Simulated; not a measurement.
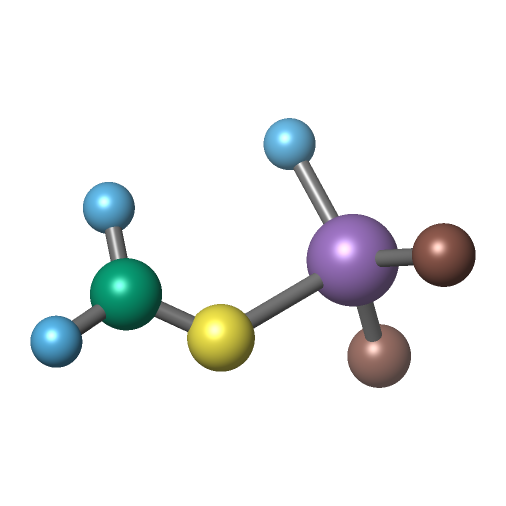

Every bond is drawn as one stick, whatever its order. Colours: aluminium purple, oxygen yellow, carbon teal, hydrogen blue, fluorine brown.

The geometry was computed by an optimisation with PBE0-D4/def2-TZVP.

> Count the atoms of each element.

CH₃AlF₂O, 8 atoms: 1 carbon, 3 hydrogen, 1 aluminium, 2 fluorine and 1 oxygen.

> How many bonds of each kind are drawn?

2 Al–F, 2 C–H, 1 Al–O, 1 C–O, 1 Al–H. Sticks follow a distance rule.

> Give the symmetry (Schoenflies symbol).

Cs.

> How many atoms are distinct by symmetry?

7: 1 Al, 1 O, 1 C, 1 H, 2 F, 1 H, 1 H.

The parts below concern this one geometry. Atoms keep their numbers from picture to picture.

### Shape

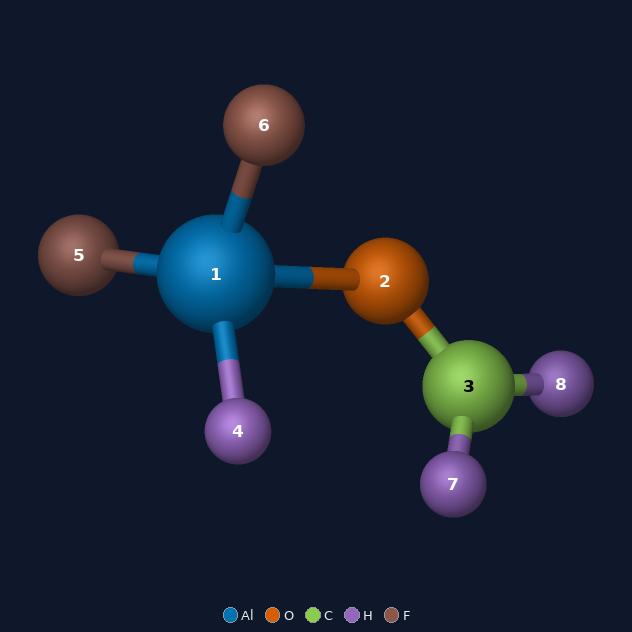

Numbered structure.

Give these bond angles: O2–Al1–H4, O2–Al1–F5, H4–Al1–F5, F5–Al1–F6, Al1–O2–C3, O2–C3–H7, O2–C3–H8, H7–C3–H8.

```tsv
angle	degrees
O2–Al1–H4	98.4
O2–Al1–F5	99.2
H4–Al1–F5	117.7
F5–Al1–F6	117.5
Al1–O2–C3	122.9
O2–C3–H7	120.9
O2–C3–H8	119.5
H7–C3–H8	119.6
```

### Thermal motion

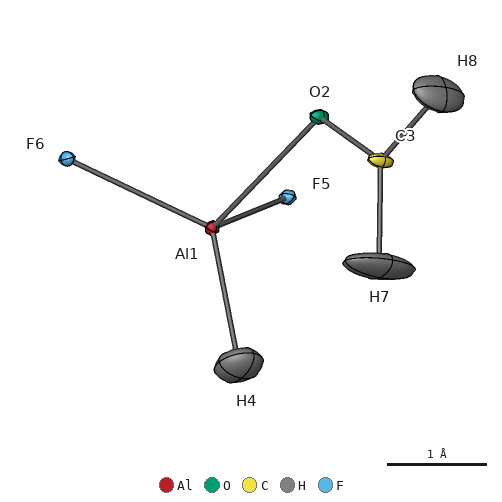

Displacement ellipsoids at the 50 % level, from the internal vibrations of the free molecule (harmonic, no overall translation or rotation; no half-axis is drawn under 0.075 Å). Vibrations computed with RKS PBE0-D4/def2-TZVP. Temperature: 0 K (zero-point motion alone).

> Which atom moves most?

H7, with U_eq = 0.0347 Å².

> Does H7 move more along its bond or across it?

Across it: the root-mean-square amplitude is 0.079 Å along the bond and up to 0.276 Å across, since bending and torsion are softer than stretching.

List U_eq and the three principal root-mean-square amplitudes for each kind of atom.

| atom | U_eq (Å²) | rms amplitudes (Å) |
| --- | --- | --- |
| Al1 | 0.0012 | 0.031, 0.035, 0.038 |
| O2 | 0.0030 | 0.037, 0.050, 0.072 |
| C3 | 0.0045 | 0.031, 0.052, 0.099 |
| H4 | 0.0212 | 0.097, 0.160, 0.169 |
| F5, F6 | 0.0023 | 0.026, 0.039, 0.069 |
| H7 | 0.0347 | 0.077, 0.147, 0.276 |
| H8 | 0.0224 | 0.086, 0.134, 0.205 |

### Charges

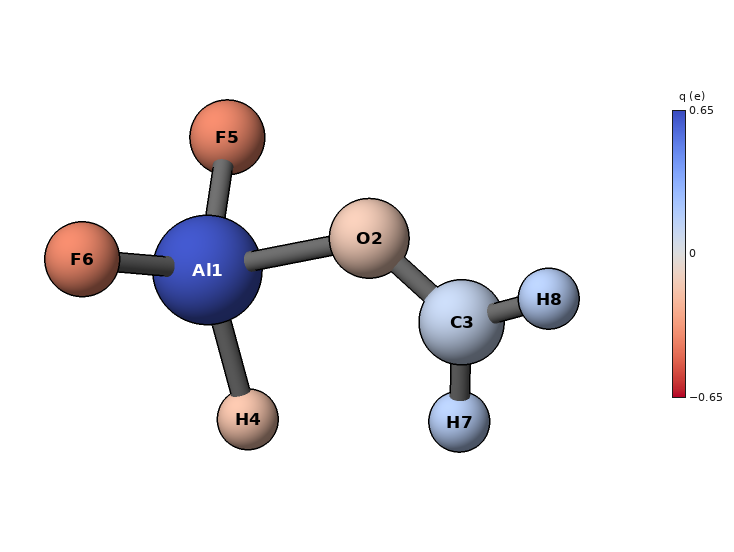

Atoms are coloured by their Mulliken charges. Level of theory: RKS PBE0-D4/def2-TZVP.

List the Mulliken charges.

| atom | value (e) |
| --- | --- |
| Al1 | 0.62 |
| O2 | −0.13 |
| C3 | 0.10 |
| H4 | −0.16 |
| F5 | −0.37 |
| F6 | −0.37 |
| H7 | 0.16 |
| H8 | 0.16 |

### Electronic properties

Level of theory: RKS PBE0-D4/def2-TZVP.

Computed properties:

- dipole moment: 6.55 D
- dispersion correction: −10.3 kJ/mol

Mulliken values depend strongly on the basis set and can even reverse the polarity of a bond.

Wall time of the runs with 8 atoms in the input: PBE0-D4/def2-TZVP, 41 s; PBE0-D4/def2-TZVP vibrational analysis, 56 s. They ran on 4 threads of Arm Neoverse V2. Launch command: `dft run in.yaml --threads 4 --pin off --events-out ev --progress --plain --max-ram 9574MiB`. This isn't a like-for-like benchmark. The hosts were shared, so the times are rough. The program was a development build.
